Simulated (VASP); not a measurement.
# Band-edge properties of PtSe

Aim: the gap of PtSe, the masses at its band edges and their response to strain. The cell is generated by rule, not measured, and may not be a known phase.

Method: PBEsol; plane waves and PAW (Pt, Se), in the first sound run; inputs show where later runs differ, in VASP 6.6.1.

The structure was built from a prototype and need not be the compound's stable phase.

**1. Set-up**

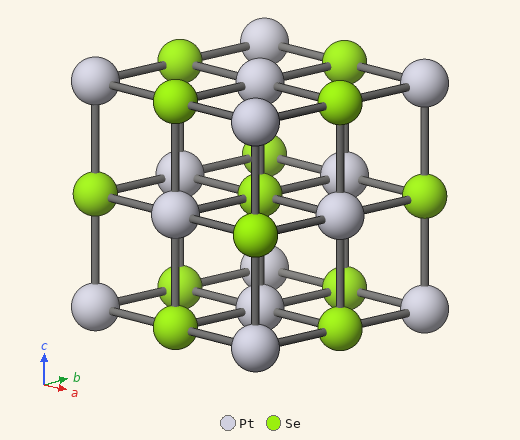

Start, viewed from a free direction; platinum light grey, selenium green. This picture shows the conventional cell, with its axes. Some periodic images of atoms are drawn too.

**2. Relaxation of the atoms**

The cell is kept as given; the atoms are relaxed first, so that no residual force shifts the band edges.

INCAR

```
SYSTEM = PtSe
PREC = Accurate
ENCUT = 400
EDIFF = 1E-06
NELM = 100
ISMEAR = 0
SIGMA = 0.02
LREAL = .FALSE.
ALGO = Normal
GGA = PS
NBANDS = 14
LASPH = .TRUE.
LORBIT = 11
LWAVE = .FALSE.
LCHARG = .FALSE.
KPAR = 4
IBRION = 2
NSW = 40
ISIF = 2
EDIFFG = -0.005
```

POSCAR

```
PtSe
1.0
    0.0000000000      2.7300000000      2.7300000000
    2.7300000000      0.0000000000      2.7300000000
    2.7300000000      2.7300000000      0.0000000000
Pt Se
1 1
Direct
    0.0000000000      0.0000000000      0.0000000000
    0.5000000000      0.5000000000      0.5000000000
```

KPOINTS

```
Automatic mesh
0
Gamma
8 8 8
0 0 0
```

PAW data sets: Pt and Se (PBE family, release 64).

Run with:

```sh
$ mpirun -np 4 vasp_std
```

The program printed:

```text
[banner, memory and clock lines left out]
running    4 mpi-ranks, on    1 nodes
 distrk:  each k-point on    1 cores,    4 groups
 distr:  one band on    1 cores,    1 groups

 POSCAR found type information on POSCAR PtSe
 POSCAR found :  2 types and       2 ions
|                                                                             |
|               ----> ADVICE to this user running VASP <----                  |
|                                                                             |
|     You enforced a specific xc type in the INCAR file but a different       |
|     [... a line on the potential file left out ...]
|     I HOPE YOU KNOW WHAT YOU ARE DOING!                                     |
|                                                                             |

 LDA part: xc-table for (Slater+PW92), standard interpolation
 POSCAR, INCAR and KPOINTS ok, starting setup
 FFT: planning ... GRIDC
 FFT: planning ... GRID_SOFT
 FFT: planning ... GRID
 WAVECAR not read
 entering main loop
       N       E                     dE             d eps       ncg     rms          rms(c)
DAV:   1     0.531423633132E+02    0.53142E+02   -0.62074E+03   892   0.799E+02
DAV:   2    -0.923949774227E+01   -0.62382E+02   -0.56270E+02  1016   0.170E+02
DAV:   3    -0.108481811934E+02   -0.16087E+01   -0.15976E+01   950   0.277E+01
DAV:   4    -0.108564367502E+02   -0.82556E-02   -0.82549E-02  1010   0.225E+00
DAV:   5    -0.108565347283E+02   -0.97978E-04   -0.97977E-04   962   0.251E-01    0.733E+00
DAV:   6    -0.106462738844E+02    0.21026E+00   -0.84977E-01   824   0.807E+00    0.428E+00
DAV:   7    -0.106209130350E+02    0.25361E-01   -0.51764E-02   824   0.231E+00    0.243E+00
DAV:   8    -0.106170657143E+02    0.38473E-02   -0.23482E-02   916   0.113E+00    0.344E-01
DAV:   9    -0.106166622097E+02    0.40350E-03   -0.13185E-03   872   0.252E-01    0.622E-02
DAV:  10    -0.106166162770E+02    0.45933E-04   -0.27928E-04   962   0.150E-01    0.127E-02
DAV:  11    -0.106166179461E+02   -0.16692E-05   -0.52903E-06   948   0.205E-02    0.464E-03
DAV:  12    -0.106166176057E+02    0.34048E-06   -0.46395E-07   496   0.593E-03
   1 F= -.10616618E+02 E0= -.10616427E+02  d E =-.106166E+02
 curvature:   0.00 expect dE= 0.000E+00 dE for cont linesearch  0.000E+00
 trial: gam= 0.00000 g(F)=  0.628E-61 g(S)=  0.000E+00 ort = 0.000E+00 (trialstep = 0.100E+01)
 search vector abs. value=  0.100E-09
 reached required accuracy - stopping structural energy minimisation
```

Wall time 4 s (4 MPI ranks of AMD EPYC 9R45, shared host); peak memory 0.54 GiB.

Lines that name or quote the potential files are left out of all logs, and their timing lines are given in words.

From OUTCAR (step 2):

```text
ion  position               nearest neighbor table
   1  0.000  0.000  0.000-   2 2.73   2 2.73   2 2.73   2 2.73   2 2.73   2 2.73
   2  0.500  0.500  0.500-   1 2.73   1 2.73   1 2.73   1 2.73   1 2.73   1 2.73

  LATTYP: Found a face centered cubic cell.
 ALAT       =     5.4600000000

 Subroutine GETGRP returns: Found 48 space group operations
 (whereof 48 operations were pure point group operations)

The static configuration has the point symmetry O_h .

 Found     29 irreducible k-points:

   k-points           NKPTS =     29   k-points in BZ     NKDIM =     29   number of bands    NBANDS=     14

   dimension x,y,z NGX =    28 NGY =   28 NGZ =   28
   dimension x,y,z NGXF=    56 NGYF=   56 NGZF=   56

   ENCUT  =  400.0 eV  29.40 Ry    5.42 a.u.   6.30  6.30  6.30*2*pi/ulx,y,z

   NELECT =      16.0000    total number of electrons

 k-points in reciprocal lattice and weights: Automatic mesh
   0.00000000  0.00000000  0.00000000       0.002
   0.12500000  0.00000000  0.00000000       0.016
   0.25000000  0.00000000  0.00000000       0.016
   0.37500000  0.00000000  0.00000000       0.016
   0.50000000  0.00000000  0.00000000       0.008
   0.12500000  0.12500000  0.00000000       0.012
   0.25000000  0.12500000  0.00000000       0.047
   0.37500000  0.12500000  0.00000000       0.047
   0.50000000  0.12500000  0.00000000       0.047
[...]
-0.37500000  0.50000000  0.12500000       0.023
  -0.25000000  0.50000000  0.25000000       0.012

 average (electrostatic) potential at core
       1 -67.1652       2 -53.0310

 E-fermi :   6.0529

 k-point     1 :       0.0000    0.0000    0.0000
  band No.  band energies     occupation
    ...
      5       3.3592      2.00000
      6       3.3592      2.00000
      7       4.7297      2.00000
      8       4.7297      2.00000
      9       4.7297      2.00000
     10       6.7345      0.00000
     11      15.9132      0.00000
     12      17.0561      0.00000
     13      17.0561      0.00000
     14      17.0561      0.00000

 k-point     2 :       0.1250    0.0000    0.0000
  band No.  band energies     occupation
    ...
      5       3.4603      2.00000
      6       3.4603      2.00000
      7       4.1436      2.00000
      8       5.5264      2.00000
      9       5.5264      2.00000
     10       8.1067      0.00000
     11      14.7684      0.00000
     12      16.2715      0.00000
     13      16.2715      0.00000
     14      16.9201      0.00000

 k-point     3 :       0.2500    0.0000    0.0000
  band No.  band energies     occupation
    ...
      3       1.9217      2.00000
      4       1.9217      2.00000
      5       3.7364      2.00000
      6       3.7364      2.00000
      7       4.1614      2.00000
      8       6.7967      0.00000
      9       6.7967      0.00000
     10       9.7584      0.00000
     11      13.1550      0.00000
     12      14.4757      0.00000
    ...

  Total       -3.8969861     -3.8969861     -3.8969861      0.0000000      0.0000000      0.0000000
  in kB     -153.4339626   -153.4339626   -153.4339626      0.0000000      0.0000000      0.0000000
  external PRESSURE =    -153.4339626 kB  Pullay stress =       0.0000000 kB

  energy-cutoff  :      400.00
  volume of cell :       40.69
      direct lattice vectors                 reciprocal lattice vectors
     0.000000000  2.730000000  2.730000000    -0.183150183  0.183150183  0.183150183
     2.730000000  0.000000000  2.730000000     0.183150183 -0.183150183  0.183150183
     2.730000000  2.730000000  0.000000000     0.183150183  0.183150183 -0.183150183

 POSITION                                       TOTAL-FORCE (eV/Angst)
 -----------------------------------------------------------------------------------
      0.00000      0.00000      0.00000        -0.000000     -0.000000     -0.000000
      2.73000      2.73000      2.73000         0.000000      0.000000      0.000000
 -----------------------------------------------------------------------------------
    total drift:                               -0.000000      0.000000      0.000000

  FREE ENERGIE OF THE ION-ELECTRON SYSTEM (eV)
  ---------------------------------------------------
  free  energy   TOTEN  =       -10.6166176057 eV

  energy  without entropy=      -10.6162372895  energy(sigma->0) =      -10.61642745

 reached required accuracy - stopping structural energy minimisation

 total charge
# of ion       s       p       d       tot
------------------------------------------
    1        0.581   0.313   8.112   9.005
    2        1.479   2.106   0.075   3.660
--------------------------------------------------
tot          2.060   2.419   8.186  12.665

[... 3 further parts left out ...]
```

CONTCAR:

```
PtSe
   1.00000000000000
     0.0000000000000000    2.7300000000000000    2.7300000000000000
     2.7300000000000000    0.0000000000000000    2.7300000000000000
     2.7300000000000000    2.7300000000000000    0.0000000000000000
  Pt              Se
     1     1
Direct
     0.0000000000000000    0.0000000000000000    0.0000000000000000
     0.5000000000000000    0.5000000000000000    0.5000000000000000
```

The k-mesh is coarse for a metal. The PAW data sets were made with PBE, which is usual practice but a small mismatch for other functionals. The run keeps the 48 symmetry operations of its start, so it cannot find a distortion of lower symmetry.

The forces vanish from the start, and no atom moves.

Numbers from this step:

```yaml
scf_cycles: 12
electrons: 16
bands: 14
irreducible_k_points: 29
symmetry_operations: 48
free_energy_toten: -10.62 eV
energy_at_zero_smearing: -10.62 eV
fermi_energy: 6.053 eV
pressure: -15.34 GPa
metallic: yes
```

**3. Bands on a dense mesh**

A dense even mesh and a path are solved together, since either alone can miss a band edge.

Edit INCAR of step 2 so:

```diff
@@ -10,3 +10,3 @@
 GGA = PS
-NBANDS = 14
+NBANDS = 20
 LASPH = .TRUE.
@@ -16,5 +16,2 @@
 KPAR = 4
-IBRION = 2
-NSW = 40
 ISIF = 2
-EDIFFG = -0.005
```

POSCAR is that of step 2.

KPOINTS

```
Automatic mesh
0
Gamma
12 12 12
0 0 0
```

KPOINTS_OPT

```
Line mode
24
Line-mode
Reciprocal
  0.00000000   0.00000000   0.00000000 GAMMA
  0.50000000   0.00000000   0.50000000 X

  0.50000000   0.00000000   0.50000000 X
  0.50000000   0.25000000   0.75000000 W

  0.50000000   0.25000000   0.75000000 W
  0.37500000   0.37500000   0.75000000 K

  0.37500000   0.37500000   0.75000000 K
  0.00000000   0.00000000   0.00000000 GAMMA

  0.00000000   0.00000000   0.00000000 GAMMA
  0.50000000   0.50000000   0.50000000 L

  0.50000000   0.50000000   0.50000000 L
  0.62500000   0.25000000   0.62500000 U

  0.62500000   0.25000000   0.62500000 U
  0.50000000   0.25000000   0.75000000 W

  0.50000000   0.25000000   0.75000000 W
  0.50000000   0.50000000   0.50000000 L

  0.50000000   0.50000000   0.50000000 L
  0.37500000   0.37500000   0.75000000 K

  0.62500000   0.25000000   0.62500000 U
  0.50000000   0.00000000   0.50000000 X
```

Run with:

```sh
$ mpirun -np 4 vasp_std
```

The program printed:

```text
[banner, memory and clock lines left out]
running    4 mpi-ranks, on    1 nodes
 distrk:  each k-point on    1 cores,    4 groups
 distr:  one band on    1 cores,    1 groups

 POSCAR found type information on POSCAR PtSe
 POSCAR found :  2 types and       2 ions
 [... a notice as in an earlier step ...]

 LDA part: xc-table for (Slater+PW92), standard interpolation
 POSCAR, INCAR and KPOINTS ok, starting setup
 FFT: planning ... GRIDC
 FFT: planning ... GRID_SOFT
 FFT: planning ... GRID
 WAVECAR not read
 entering main loop
       N       E                     dE             d eps       ncg     rms          rms(c)
DAV:   1     0.574185317905E+02    0.57419E+02   -0.57906E+03  3016   0.564E+02
DAV:   2    -0.892616991823E+01   -0.66345E+02   -0.60311E+02  3368   0.141E+02
DAV:   3    -0.108294955038E+02   -0.19033E+01   -0.18791E+01  3432   0.226E+01
DAV:   4    -0.108398717247E+02   -0.10376E-01   -0.10375E-01  3236   0.185E+00
DAV:   5    -0.108399877212E+02   -0.11600E-03   -0.11600E-03  3420   0.202E-01    0.740E+00
DAV:   6    -0.106421413937E+02    0.19785E+00   -0.60123E-01  3120   0.564E+00    0.440E+00
DAV:   7    -0.106114618295E+02    0.30680E-01   -0.49017E-02  3048   0.177E+00    0.253E+00
DAV:   8    -0.106073287170E+02    0.41331E-02   -0.20828E-02  3200   0.854E-01    0.370E-01
DAV:   9    -0.106069431153E+02    0.38560E-03   -0.12495E-03  3056   0.194E-01    0.615E-02
DAV:  10    -0.106068671077E+02    0.76008E-04   -0.26294E-04  3200   0.117E-01    0.126E-02
DAV:  11    -0.106068689477E+02   -0.18400E-05   -0.95080E-06  3248   0.197E-02    0.580E-03
DAV:  12    -0.106068685534E+02    0.39429E-06   -0.76099E-07  1932   0.615E-03
   1 F= -.10606869E+02 E0= -.10606704E+02  d E =-.328697E-03
 Start KPOINTS_OPT (optional k-point list driver)
k-point batch [1-72\240]
       N       E                     dE             ncg
DAV:   1     0.683582662790E+04   -0.24930E+05     2984
DAV:   2     0.229026731429E+04   -0.45456E+04     3336
DAV:   3     0.216616864145E+04   -0.12410E+03     3548
DAV:   4     0.216539715076E+04   -0.77149E+00     3348
DAV:   5     0.216538694482E+04   -0.10206E-01     3484
DAV:   6     0.216538676905E+04   -0.17578E-03     3496
DAV:   7     0.216538676619E+04   -0.28581E-05     2964
DAV:   8     0.216538676588E+04   -0.30684E-06     2316
[...]
k-point batch [217-240\240]
       N       E                     dE             ncg
DAV:   1     0.258256820537E+05   -0.10620E+05      992
DAV:   2     0.242769627024E+05   -0.15487E+04     1116
DAV:   3     0.242322721216E+05   -0.44691E+02     1244
DAV:   4     0.242319884499E+05   -0.28367E+00     1128
DAV:   5     0.242319848454E+05   -0.36045E-02     1256
DAV:   6     0.242319847844E+05   -0.60973E-04     1192
DAV:   7     0.242319847835E+05   -0.98963E-06     1072
```

Elapsed: 22 s, on 4 MPI ranks; peak memory 0.73 GiB; 85 s of CPU time.

OUTCAR, selected parts (step 3):

```text
The static configuration has the point symmetry O_h .

 Found     72 irreducible k-points:

   k-points           NKPTS =     72   k-points in BZ     NKDIM =     72   number of bands    NBANDS=     20

   NELECT =      16.0000    total number of electrons

 E-fermi :   5.9112

 k-point     1 :       0.0000    0.0000    0.0000
  band No.  band energies     occupation
    ...
      5       3.3741      2.00000
      6       3.3741      2.00000
      7       4.7185      2.00000
      8       4.7185      2.00000
      9       4.7185      2.00000
     10       6.7322      0.00000
     11      15.9084      0.00000
     12      17.0557      0.00000
     13      17.0557      0.00000
     14      17.0557      0.00000
    ...

 k-point     2 :       0.0833    0.0000    0.0000
  band No.  band energies     occupation
    ...
      5       3.4174      2.00000
      6       3.4174      2.00000
      7       4.3032      2.00000
      8       5.1425      2.00000
      9       5.1425      2.00000
     10       7.4798      0.00000
     11      15.3434      0.00000
     12      16.7256      0.00000
     13      16.7256      0.00000
     14      16.9354      0.00000
    ...

  Total       -3.8258642     -3.8258642     -3.8258642      0.0000000     -0.0000000      0.0000000
  in kB     -150.6337172   -150.6337172   -150.6337172      0.0000000     -0.0000000      0.0000000
  external PRESSURE =    -150.6337172 kB  Pullay stress =       0.0000000 kB

 POSITION                                       TOTAL-FORCE (eV/Angst)
 -----------------------------------------------------------------------------------
      0.00000      0.00000      0.00000        -0.000000      0.000000      0.000000
      2.73000      2.73000      2.73000         0.000000     -0.000000      0.000000
 -----------------------------------------------------------------------------------
    total drift:                               -0.000000      0.000000      0.000000

  FREE ENERGIE OF THE ION-ELECTRON SYSTEM (eV)
  ---------------------------------------------------
  free  energy   TOTEN  =       -10.6068685534 eV

  energy  without entropy=      -10.6065398561  energy(sigma->0) =      -10.60670420

 total charge
# of ion       s       p       d       tot
------------------------------------------
    1        0.578   0.312   8.119   9.009
    2        1.484   2.099   0.075   3.657
--------------------------------------------------
tot          2.061   2.411   8.194  12.666

[... 6 parts as in an earlier step ...]

[... 6 further parts left out ...]
```

Numbers from this step:

```
bands                   : 20
irreducible k-points    : 72
free energy (TOTEN)     : -10.61 eV
energy at zero smearing : -10.61 eV
Fermi energy            : 5.911 eV
pressure                : -15.06 GPa
```

The electronic bands at the labelled points (eV, zero at the Fermi level; # counts the bands kept):

```csv
point,#5,#6,#7,#8,#9,#10,#11
Γ,-2.54,-1.19,-1.19,-1.19,0.82,10.00,11.14
X,-2.18,-1.42,-1.42,-1.05,0.04,8.24,10.79
W,-1.46,-1.42,-1.38,-1.24,4.54,7.43,8.46
K,-1.57,-1.19,-1.16,0.06,2.54,7.64,9.23
Γ,-2.54,-1.19,-1.19,-1.19,0.82,10.00,11.14
L,-1.71,-1.33,2.58,2.58,3.42,6.31,6.31
U,-1.57,-1.19,-1.16,0.06,2.54,7.64,9.23
W,-1.46,-1.42,-1.38,-1.24,4.54,7.43,8.46
L,-1.71,-1.33,2.58,2.58,3.42,6.31,6.31
K,-1.57,-1.19,-1.16,0.06,2.54,7.64,9.23
jump to U,-1.57,-1.19,-1.16,0.06,2.54,7.64,9.23
X,-2.18,-1.42,-1.42,-1.05,0.04,8.24,10.79
```

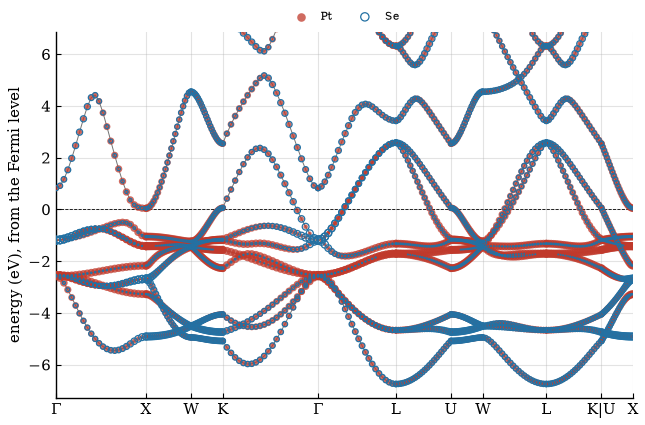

Electronic bands along the path; dots are coloured as in the legend, and their area grows with the weight.

Of the bands kept, 2 cross the Fermi level on this path.

(Continued in part 2 of 3.)

[Lines on the potential files, build, host, timing and source positions are cut from VASP's logs without a mark.]

[Logs are printed without paths, hosts, clocks, repeated set-up lines and the standing remarks that a program may print on its own settings, such as how far it seeks lower states.]

[Hosts, paths, dates, database ids (printed as entryN), source tags and the programs' standing remarks are cut or masked in the printed files.]

[In band tables of VASP the shares of atoms and orbitals are scaled to a sum of 1 inside the atoms' spheres.]
